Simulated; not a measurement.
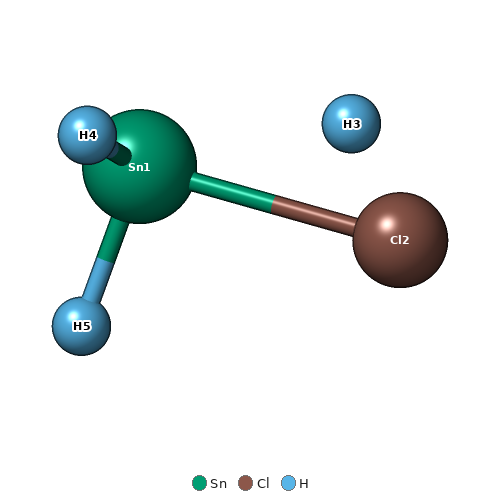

The system is the reacting system ClH3Sn (fragments ClH₃Sn where the first distance is long, H₂Sn + ClH where the second is long); the picture shows the reference structure. The first coordinate is: distance Cl2–H3 (bond that forms); the second: distance Sn1–Cl2 (bond that breaks). Relaxed at each point: all other coordinates. The grid has 9 × 9 points. Points are written as (first, second). Energies are in eV, from a guessed transition structure relaxed with its forming and breaking bonds held. Energies and slopes of some neighbouring points disagree (a jump in structure or state, or too coarse a mesh). The reference is spin-restricted, so regions where a bond is pulled apart into radicals lie too high. All numbers below come from RKS PBE0-D4/def2-TZVP.

Its coordinates:

```yaml
atoms:
  - { symbol: Sn, position_ang: [-0.5580, -0.3047, 0.5736] }
  - { symbol: Cl, position_ang: [1.1138, 0.3195, -1.6104] }
  - { symbol: H, position_ang: [-0.0437, -0.9844, -1.5014] }
  - { symbol: H, position_ang: [-1.2115, 1.2921, 0.7677] }
  - { symbol: H, position_ang: [0.6995, -0.3225, 1.7704] }
```

Range: distance Cl2–H3 (bond that forms) from 1.197 to 2.997 Å; distance Sn1–Cl2 (bond that breaks) from 2.169 to 3.369 Å.

**Predict the map.**

The lowest grid point is at (2.997 Å, 2.258 Å), −2.44 eV from a guessed transition structure relaxed with its forming and breaking bonds held. It lies at the edge of the scanned range, so the true minimum may lie outside. Some other grid points that lie below all their computed neighbours, which need not make them true minima: (1.331 Å, 3.007 Å) (1.44 eV higher). The highest grid point, (1.515 Å, 2.169 Å), lies 3.18 eV above the lowest.

```
second ↓, first →  1.197  1.331  1.515  1.725  1.954  2.197  2.453  2.720  2.997
            3.369  −0.83  −0.92  −0.53  −0.14   0.13   0.25   0.22   0.12  −0.02
            3.185  −0.87  −0.96  −0.55  −0.23  −0.04  −0.02  −0.13  −0.29  −0.46
            3.007  −0.89  −0.99  −0.58  −0.32  −0.24  −0.33  −0.52  −0.74  −0.94
            2.836  −0.89  −0.99  −0.59  −0.42  −0.45  −0.66  −0.94  −1.20  −1.42
            2.674  −0.83  −0.94  −0.54  −0.49  −0.66  −0.99  −1.34  −1.64  −1.86
            2.521  −0.67  −0.78  −0.41  −0.50  −0.83  −1.26  −1.68  −2.01  −2.23
            2.381  −0.37  −0.49  −0.15  −0.40  −0.88  −1.42  −1.88  −2.22  −2.44
            2.258   0.10  −0.03   0.27  −0.15  −0.77  −1.39  −1.89  −2.24  −2.44
            2.169   0.63   0.48   0.74   0.19  −0.53  −1.20  −1.72  −2.08  −2.26
```

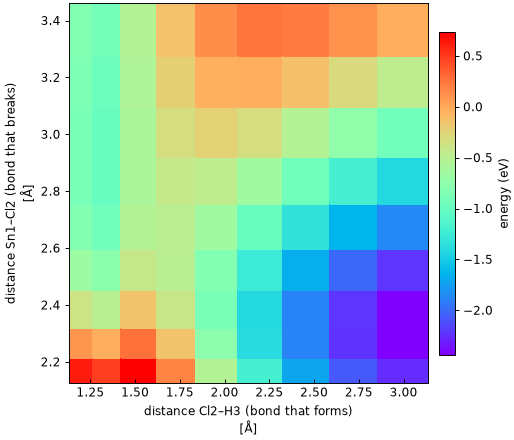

In the figure: one coloured cell a grid point.

Time for the 81 points that were run: 13 min on 1 thread of Intel(R) Xeon(R) Platinum 8175M CPU @ 2.50GHz (Skylake/Cascade Lake), on a shared host.
